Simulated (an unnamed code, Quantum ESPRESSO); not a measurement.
# The work function of K(110), 5 layers, one monolayer of H on top sites, level by level, part 2 of 6

Aim: the work function of each face of K(110), 5 layers, one monolayer of H on top sites, and how it moves with functional, pseudopotentials and boundary condition.

Quantum ESPRESSO 7.5; plane-wave DFT, PBE, GBRV ultrasoft pseudopotentials; geometry and cross-check by the unnamed code with PAW datasets.

So far. Step 2 (Geometry from the unnamed code): The relaxation lowers the energy by 3 meV an atom. Held were the atoms numbered 1, 2 and 3; the forces quoted are those on the free ones.

## (3) Ground state

A dipole correction (tefield, dipfield, eamp = 0) lets each face keep its own vacuum level; its ramp sits in the vacuum at emaxpos, and symmetry is switched off.

Level of this step: plane-wave DFT, PBE, GBRV ultrasoft pseudopotentials (Quantum ESPRESSO 7.5).

Contents of scf.in:

```
&control
  prefix = 'scf'
  outdir = './out'
  pseudo_dir = './pseudo'
  calculation = 'scf'
  tprnfor = .true.
  tefield = .true.
  dipfield = .true.
/
&system
  ibrav = 0
  nat = 6
  ntyp = 2
  ecutwfc = 40
  ecutrho = 200
  occupations = 'smearing'
  smearing = 'mv'
  degauss = 0.02
  edir = 3
  emaxpos = 0.97
  eopreg = 0.04
  eamp = 0.0
/
&electrons
  conv_thr = 1e-07
  mixing_beta = 0.4
  electron_maxstep = 120
  mixing_mode = 'local-TF'
/
ATOMIC_SPECIES
  K   39.0983  k_pbe_v1.4.uspp.F.UPF
  H   1.0080  h_pbe_v1.4.uspp.F.UPF
CELL_PARAMETERS angstrom
  3.69816846560000 -2.61500000000000 0.00000000000000
  3.69816846560000 2.61500000000000 0.00000000000000
  0.00000000000000 0.00000000000000 33.79267386240000
ATOMIC_POSITIONS crystal
  K   0.000000000000 0.000000000000 0.245615367200
  K   0.500000000000 0.500000000000 0.355052355900
  K   0.000000000000 0.000000000000 0.464489344500
  K   0.500000000000 0.500000000000 0.576719511146
  K   0.000000000000 0.000000000000 0.693097093380
  H   0.000000000000 0.000000000000 0.759385580566
K_POINTS automatic
  6 6 1 0 0 0
```

The run is started by

```console
OMP_NUM_THREADS=1 mpirun -n 4 pw.x -nk 2 -in scf.in > scf.out
```

Output:

```text
Program PWSCF v.7.5 starts
[citation notice left out]

     Parallel version (MPI & OpenMP), running on       4 processor cores
     Number of MPI processes:                 4
     Threads/MPI process:                     1

     MPI processes distributed on     1 nodes
[...]
Current dimensions of program PWSCF are:
     Max number of different atomic species (ntypx) = 10
     Max number of k-points (npk) =  40000
     Max angular momentum in pseudopotentials (lmaxx) =  4
     Presently no symmetry can be used with electric field

     K-points division:     npool     =       2
     R & G space division:  proc/nbgrp/npool/nimage =       2
     Subspace diagonalization in iterative solution of the eigenvalue problem:
     a serial algorithm will be used

     Parallelization info
     --------------------
     sticks:   dense  smooth     PW     G-vecs:    dense   smooth      PW
     Min         552     437    130               105412    75297   12042
     Max         553     438    131               105431    75314   12053
     Sum        1105     875    261               210843   150611   24095

     Using Slab Decomposition

     bravais-lattice index     =            0
     lattice parameter (alat)  =       8.5592  a.u.
     unit-cell volume          =    4410.7002 (a.u.)^3
     number of atoms/cell      =            6
     number of atomic types    =            2
     number of electrons       =        46.00
     number of Kohn-Sham states=           28
     kinetic-energy cutoff     =      40.0000  Ry
     charge density cutoff     =     200.0000  Ry
     scf convergence threshold =      1.0E-07
     mixing beta               =       0.4000
     number of iterations used =            8  local-TF  mixing
     Exchange-correlation=  SLA  PW   PBX  PBC
                           (   1   4   3   4   0   0   0)

     celldm(1)=   8.559161  celldm(2)=   0.000000  celldm(3)=   0.000000
     celldm(4)=   0.000000  celldm(5)=   0.000000  celldm(6)=   0.000000

     crystal axes: (cart. coord. in units of alat)
               a(1) = (   0.816497  -0.577350   0.000000 )
               a(2) = (   0.816497   0.577350   0.000000 )
               a(3) = (   0.000000   0.000000   7.460883 )

     reciprocal axes: (cart. coord. in units 2 pi/alat)
               b(1) = (  0.612372 -0.866025  0.000000 )
               b(2) = (  0.612372  0.866025 -0.000000 )
               b(3) = ( -0.000000  0.000000  0.134032 )

     PseudoPot. # 1 for K  read from file:
     ./pseudo/k_pbe_v1.4.uspp.F.UPF
     Pseudo is Ultrasoft + core correction, Zval =  9.0
     Generated by new atomic code, or converted to UPF format
     Using radial grid of  841 points,  6 beta functions with:
                l(1) =   0
                l(2) =   0
                l(3) =   1
                l(4) =   1
                l(5) =   2
                l(6) =   2
     Q(r) pseudized with  6 coefficients,  rinner =    1.500   1.500   1.500
                                                       1.500   1.500

     PseudoPot. # 2 for H  read from file:
     ./pseudo/h_pbe_v1.4.uspp.F.UPF
     Pseudo is Ultrasoft, Zval =  1.0
     Generated by new atomic code, or converted to UPF format
     Using radial grid of  615 points,  2 beta functions with:
                l(1) =   0
                l(2) =   0
     Q(r) pseudized with  8 coefficients,  rinner =    0.700

     atomic species   valence    mass     pseudopotential
     K                 9.00    39.09830     K ( 1.00)
     H                 1.00     1.00800     H ( 1.00)

     No symmetry found

   Cartesian axes

     site n.     atom                  positions (alat units)
         1        K      tau(   1) = (   0.0000000   0.0000000   1.8325075  )
         2        K      tau(   2) = (   0.8164966   0.0000000   2.6490041  )
         3        K      tau(   3) = (   0.0000000   0.0000000   3.4655007  )
         4        K      tau(   4) = (   0.8164966   0.0000000   4.3028369  )
         5        K      tau(   5) = (   0.0000000   0.0000000   5.1711164  )
         6        H      tau(   6) = (   0.0000000   0.0000000   5.6656871  )

     number of k points=    20  Marzari-Vanderbilt smearing, width (Ry)=  0.0200
                       cart. coord. in units 2pi/alat
        k(    1) = (   0.0000000   0.0000000   0.0000000), wk =   0.0555556
        k(    2) = (   0.1020621   0.1443376   0.0000000), wk =   0.1111111
        k(    3) = (   0.2041241   0.2886751   0.0000000), wk =   0.1111111
        k(    4) = (  -0.3061862  -0.4330127   0.0000000), wk =   0.0555556
        k(    5) = (   0.1020621  -0.1443376   0.0000000), wk =   0.1111111
        k(    6) = (   0.2041241  -0.0000000   0.0000000), wk =   0.1111111
        k(    7) = (   0.3061862   0.1443376   0.0000000), wk =   0.1111111
        k(    8) = (  -0.2041241  -0.5773503   0.0000000), wk =   0.1111111
        k(    9) = (  -0.1020621  -0.4330127   0.0000000), wk =   0.1111111
        k(   10) = (   0.0000000  -0.2886751   0.0000000), wk =   0.1111111
[...]
k(   20) = (  -0.6123724   0.0000000   0.0000000), wk =   0.0555556

     Dense  grid:   210843 G-vectors     FFT dimensions: (  40,  40, 288)

     Smooth grid:   150611 G-vectors     FFT dimensions: (  36,  36, 270)

     Initial potential from superposition of free atoms

     starting charge      43.4829, renormalised to      46.0000

     negative rho (up, down):  1.696E-04 0.000E+00

     Adding external electric field

     Computed dipole along edir(3) :
        Dipole               -1.0807 Ry au,         -2.7468 Debye
        Dipole field         -0.0031 Ry au,

        Potential amp.        0.3775 Ry
        Total length         61.3045 bohr

     Starting wfcs are   41 randomized atomic wfcs

     Self-consistent Calculation

     iteration #  1     ecut=    40.00 Ry     beta= 0.40
     Davidson diagonalization with overlap
     ethr =  1.00E-02,  avg # of iterations =  4.1

     negative rho (up, down):  2.088E-02 0.000E+00

     Adding external electric field

     Computed dipole along edir(3) :
        Dipole               -0.9548 Ry au,         -2.4268 Debye
        Dipole field         -0.0027 Ry au,

        Potential amp.        0.3335 Ry
        Total length         61.3045 bohr

[...]
Dipole               -0.7827 Ry au,         -1.9894 Debye
[...]
total energy              =    -285.96860952 Ry
     estimated scf accuracy    <       0.99294441 Ry

     iteration # 14     ecut=    40.00 Ry     beta= 0.40
[...]
negative rho (up, down):  3.256E-02 0.000E+00

[...]
Dipole               -0.8428 Ry au,         -2.1421 Debye
[...]
total energy              =    -285.96405897 Ry
     estimated scf accuracy    <       0.56357336 Ry

[...]
iteration # 24     ecut=    40.00 Ry     beta= 0.40
[...]
negative rho (up, down):  1.471E-04 0.000E+00

[...]
Dipole               -0.8593 Ry au,         -2.1841 Debye
[...]
total energy              =    -285.96348802 Ry
     estimated scf accuracy    <       0.00029852 Ry

     iteration # 25     ecut=    40.00 Ry     beta= 0.40
[...]
negative rho (up, down):  9.840E-05 0.000E+00

[...]
Dipole               -0.8580 Ry au,         -2.1807 Debye
[...]
total energy              =    -285.96349008 Ry
     estimated scf accuracy    <       0.00004789 Ry

     iteration # 26     ecut=    40.00 Ry     beta= 0.40
[...]
negative rho (up, down):  1.064E-04 0.000E+00

[...]
Dipole               -0.8574 Ry au,         -2.1793 Debye
[...]
total energy              =    -285.96349062 Ry
     estimated scf accuracy    <       0.00001086 Ry

     iteration # 27     ecut=    40.00 Ry     beta= 0.40
[...]
negative rho (up, down):  1.124E-04 0.000E+00

[...]
Dipole               -0.8569 Ry au,         -2.1780 Debye
[...]
total energy              =    -285.96349087 Ry
     estimated scf accuracy    <       0.00000092 Ry

     iteration # 28     ecut=    40.00 Ry     beta= 0.40
[...]
negative rho (up, down):  1.231E-04 0.000E+00

[...]
Dipole               -0.8570 Ry au,         -2.1783 Debye
[...]
total energy              =    -285.96349135 Ry
     estimated scf accuracy    <       0.00000030 Ry

     iteration # 29     ecut=    40.00 Ry     beta= 0.40
[...]
negative rho (up, down):  1.316E-04 0.000E+00

[...]
Dipole               -0.8571 Ry au,         -2.1786 Debye
[...]
total energy              =    -285.96349137 Ry
     estimated scf accuracy    <       0.00000015 Ry

     iteration # 30     ecut=    40.00 Ry     beta= 0.40
[...]
negative rho (up, down):  1.062E-04 0.000E+00

[...]
Dipole               -0.8570 Ry au,         -2.1784 Debye
[...]
total energy              =    -285.96349135 Ry
     estimated scf accuracy    <       0.00000047 Ry

     iteration # 31     ecut=    40.00 Ry     beta= 0.40
[...]
negative rho (up, down):  9.020E-05 0.000E+00

[...]
Dipole               -0.8548 Ry au,         -2.1726 Debye
[...]
End of self-consistent calculation

          k = 0.0000 0.0000 0.0000 ( 18887 PWs)   bands (ev):

   -33.3784 -33.2349 -33.1850 -33.1825 -32.3554 -16.8705 -16.8198 -16.8145
   -16.7202 -16.6844 -16.6777 -16.6761 -16.6450 -16.6405 -16.6327 -16.6272
   -16.6269 -15.8801 -15.8711 -15.7445  -3.1400  -2.8251  -2.3429  -1.8121
    -1.3542  -0.7015  -0.0414   0.6900

          k = 0.1021 0.1443 0.0000 ( 18859 PWs)   bands (ev):

   -33.3779 -33.2343 -33.1843 -33.1820 -32.3548 -16.8688 -16.8310 -16.8173
   -16.7179 -16.6957 -16.6813 -16.6736 -16.6552 -16.6425 -16.6389 -16.6323
   -16.6300 -15.8899 -15.8749 -15.7429  -2.8796  -2.5722  -2.1070  -1.6260
    -1.1783  -0.5299   0.1546   0.8486

          k = 0.2041 0.2887 0.0000 ( 18865 PWs)   bands (ev):

   -33.3767 -33.2331 -33.1827 -33.1812 -32.3536 -16.8655 -16.8577 -16.8185
   -16.7224 -16.7138 -16.6842 -16.6782 -16.6768 -16.6571 -16.6448 -16.6329
   -16.6312 -15.9158 -15.8766 -15.7399  -2.1342  -1.8587  -1.5069  -1.1757
    -0.6410  -0.0131   0.3121   0.5472

          k =-0.3062-0.4330 0.0000 ( 18898 PWs)   bands (ev):

   -33.3761 -33.2325 -33.1819 -33.1809 -32.3530 -16.8712 -16.8639 -16.8189
   -16.7358 -16.7135 -16.6913 -16.6868 -16.6829 -16.6526 -16.6518 -16.6325
   -16.6316 -15.9291 -15.8770 -15.7384  -1.3045  -1.0035  -0.9836  -0.7654
    -0.6910  -0.2691  -0.2258   0.2492

          k = 0.1021-0.1443 0.0000 ( 18859 PWs)   bands (ev):

   -33.3779 -33.2343 -33.1843 -33.1820 -32.3548 -16.8688 -16.8310 -16.8173
   -16.7179 -16.6957 -16.6813 -16.6736 -16.6552 -16.6426 -16.6389 -16.6323
   -16.6300 -15.8899 -15.8749 -15.7429  -2.8796  -2.5722  -2.1070  -1.6260
    -1.1783  -0.5299   0.1546   0.8487

          k = 0.2041-0.0000 0.0000 ( 18874 PWs)   bands (ev):

   -33.3774 -33.2338 -33.1839 -33.1815 -32.3543 -16.8679 -16.8306 -16.8264
   -16.7170 -16.6940 -16.6910 -16.6730 -16.6518 -16.6440 -16.6434 -16.6390
   -16.6381 -15.8871 -15.8867 -15.7419  -2.7937  -2.4883  -2.0293  -1.5648
    -1.1197  -0.4758   0.2211   0.9167

[...]
the Fermi energy is    -1.0438 ev

!    total energy              =    -285.96349125 Ry
     estimated scf accuracy    <       0.00000009 Ry
     smearing contrib. (-TS)   =      -0.00107111 Ry
     internal energy E=F+TS    =    -285.96242014 Ry

     The total energy is F=E-TS. E is the sum of the following terms:
     one-electron contribution =    -970.50602871 Ry
     hartree contribution      =     483.04833401 Ry
     xc contribution           =     -45.46563876 Ry
     ewald contribution        =     246.95883165 Ry
     electric field correction =       0.00208168 Ry

     convergence has been achieved in  31 iterations

     negative rho (up, down):  9.020E-05 0.000E+00

     Forces acting on atoms (cartesian axes, Ry/au):

     atom    1 type  1   force =     0.00000070    0.00001092   -0.00020697
     atom    2 type  1   force =     0.00002194   -0.00002279   -0.00008615
     atom    3 type  1   force =     0.00002295    0.00002385    0.00063335
     atom    4 type  1   force =    -0.00005728    0.00002503   -0.00005385
     atom    5 type  1   force =     0.00001111   -0.00003061    0.00004587
     atom    6 type  2   force =     0.00000058   -0.00000640   -0.00033224

     Total force =     0.000758     Total SCF correction =     0.000730
     SCF correction compared to forces is large: reduce conv_thr to get better values

[...]
=------------------------------------------------------------------------------=
   JOB DONE.
=------------------------------------------------------------------------------=
[key lines of the parts left out:]
Dipole field         -0.0024 Ry au,
```

This step gave:

| Item | Value |
| --- | --- |
| free energy | -3890.7315 eV |
| Fermi energy | -1.044 eV |
| dipole along the normal | -0.4523 e·Å |

The run needed 31 iterations to bring the estimated error under 1e-07 Ry; the largest force on any atom, held or free, is 0.02 eV/Å.

## (4) Electrostatic potential

The vacuum level is read from the electrostatic potential (plot_num = 11), averaged over planes.

Contents of pot.in:

```
&inputpp
  prefix = 'scf'
  outdir = './out'
  filplot = 'pot.dat'
  plot_num = 11
/
```

The run is started by

```console
OMP_NUM_THREADS=1 mpirun -n 4 pp.x -in pot.in > pot.out
```

Output:

```text
[banner, memory and clock lines left out]
Program POST-PROC v.7.5 starts

          URL

     ./out/scf.save/

     IMPORTANT: XC functional enforced from input :
     Exchange-correlation= PBE
                           (   1   4   3   4   0   0   0)
     Any further DFT definition will be discarded
     Please, verify this is what you really want

     negative rho (up, down):  9.020E-05 0.000E+00

     Adding external electric field

     Computed dipole along edir(3) :
        Dipole               -0.8548 Ry au,         -2.1726 Debye
        Dipole field         -0.0024 Ry au,

        Potential amp.        0.2986 Ry
        Total length         61.3045 bohr

     Calling punch_plot, plot_num =  11

     Adding external electric field

     Computed dipole along edir(3) :
        Dipole               -0.8548 Ry au,         -2.1726 Debye
        Dipole field         -0.0024 Ry au,

        Potential amp.        0.2986 Ry
        Total length         61.3045 bohr

     Writing data to file  pot.dat
     Message from routine chdens:
     namelist plot not found or invalid, exiting
```

Read from the output:

- work function of the upper face: 6.624 eV
- slope of the potential above: 2.31e-5 eV/Å
- upper vacuum line continued to the top atoms, over the Fermi level: 6.624 eV
- work function of the lower face: 2.390 eV
- slope of the potential below: -0.003136 eV/Å
- lower vacuum line continued to the bottom atoms, over the Fermi level: 2.372 eV

The potential energy, planar mean oscillates, so the rows of the table below give means over windows of 3.81 Å about each position, cut where the curve ends. Its maxima inside the range that stand out by 2 % of the span (Å: eV): 10.1: 1.80, 13.8: 1.81, 17.6: 1.85, 21.5: 1.92, 32.7: 6.62. Its minima: 8.3: -7.88, 12.0: -7.81, 15.7: -7.81, 19.5: -7.86, 23.5: -7.66.

Electrostatic potential energy of an electron, with the sawtooth; zero at the Fermi level. Table of potential energy, planar mean by z; means over each step:

| z (Å) | potential energy, planar mean (eV) |
| --- | --- |
| 1.91 | 2.44 |
| 5.71 | 1.75 |
| 9.52 | -1.28 |
| 13.33 | -1.27 |
| 17.14 | -1.17 |
| 20.95 | -0.981 |
| 24.77 | 1.21 |
| 28.57 | 6.61 |
| 32.38 | 6.23 |

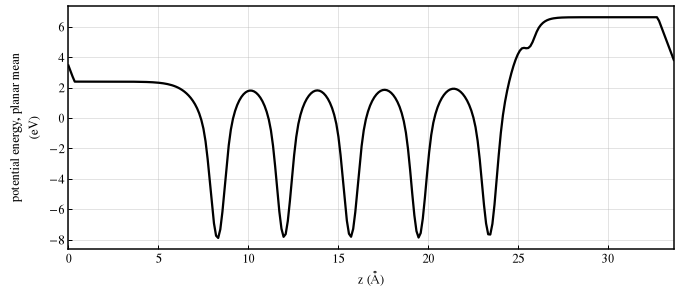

Potential energy, planar mean against z.

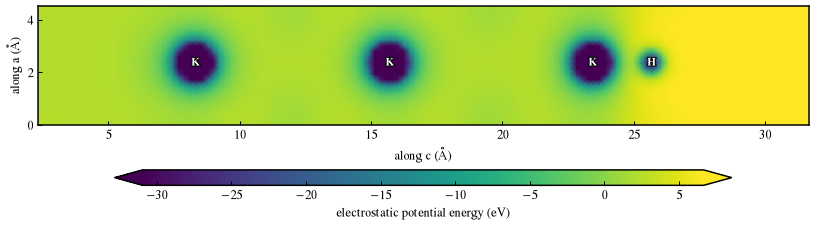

Electrostatic potential energy in the ca plane at fractional y = 0.000, with atoms of K and H within 0.2 Å of it. With pseudopotentials it is smooth inside the atoms' cores, unlike the true potential. The map starts off the cell's origin, so that atoms lie inside it. The far vacuum is left out of the map.

The vacuum is flat to 3.1 meV/Å, so its level is well defined. Inside the slab the curve depends on the local part of the pseudopotentials; only the vacuum level has a meaning of its own.

## (5) Planar and running averages

A running mean over one period damps the atomic wiggles and leaves the mean of this pseudopotential's potential.

Contents of avg.in:

```
1
pot.dat
1.0
366
3
6.9885255627
```

The run is started by

```console
OMP_NUM_THREADS=1 average.x < avg.in > avg.out
```

Output:

```text
[banner, memory and clock lines left out]
Program AVERAGE v.7.5 starts

          URL

     Reading header from file  pot.dat
     Reading data from file  pot.dat
     Output written to file avg.dat

[...]
```

Read from the output:

- average.x's running mean inside the slab, on the run's own zero: -2.263 eV
- mean potential by an exact Fourier window inside the slab, on the run's own zero: -2.263 eV

The potential energy (planar mean) oscillates, so the rows of the table below give means over windows of 3.79 Å about each position, cut where the curve ends. Its maxima inside the range that stand out by 2 % of the span (Å: eV): 10.2: 1.81, 13.8: 1.81, 17.5: 1.85, 21.4: 1.93, 32.7: 6.64. Its minima: 8.3: -7.91, 12.0: -7.83, 15.7: -7.82, 19.5: -7.86, 23.5: -7.70.

Electrostatic potential energy of an electron, with the sawtooth; zero at the Fermi level; window 3.6982 Å. Table of potential energy by z; means over each step:

| z (Å) | planar mean (eV) | running mean (eV) |
| --- | --- | --- |
| 1.90 | 2.44 | 2.75 |
| 5.69 | 1.79 | 1.13 |
| 9.48 | -1.27 | -1.27 |
| 13.27 | -1.24 | -1.22 |
| 17.06 | -1.15 | -1.15 |
| 20.85 | -1.02 | -1.02 |
| 24.64 | 0.914 | 1.70 |
| 28.43 | 6.60 | 6.46 |
| 32.22 | 6.23 | 5.86 |

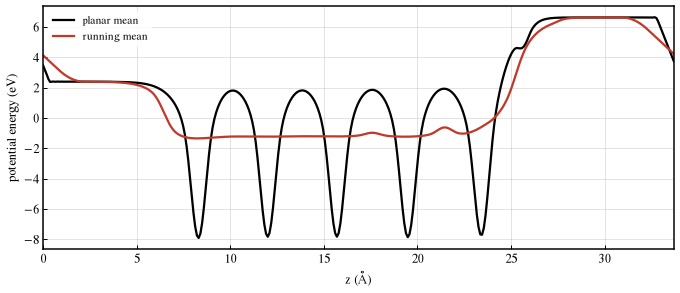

Potential energy, plotted against z.

Where the running mean is not flat inside, average.x's window, rounded to the grid, doesn't match the spacings there.

(Part 2 of 6 ends here.)

[Logs are printed without paths, hosts, clocks, repeated set-up lines and the standing remarks that a program may print on its own settings, such as how far it seeks lower states.]

[Hosts, paths, dates, database ids (printed as entryN), source tags and the programs' standing remarks are cut or masked in the printed files.]

[Maps of the electrostatic potential energy from the unnamed code leave out the sawtooth potential of an applied field or a dipole correction, so their vacuum need not be flat; planar profiles and work functions include it.]
